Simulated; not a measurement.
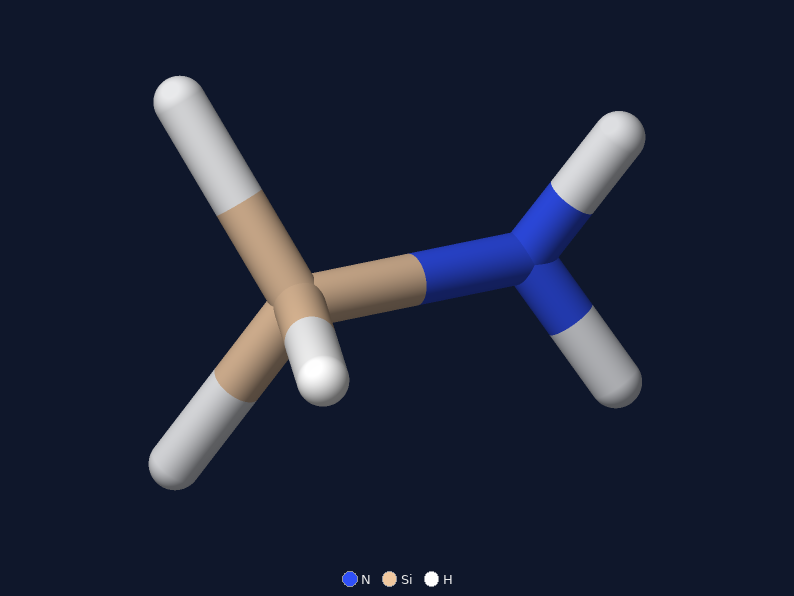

The geometry was computed by an optimisation with PBE-D4/def2-SVP. No frequency run is at hand to confirm it as a minimum. Level of theory: RKS PBE-D4/def2-SVP.

Predict the main results.

The species is H₅NSi (`N[SiH3]`).
- dipole moment: 1.48 D
- dispersion correction: −8.1 kJ/mol

The run behind this (7 atoms in its input) needed 5.1 min of wall time on 2 threads (processor not recorded). The program was a development build.
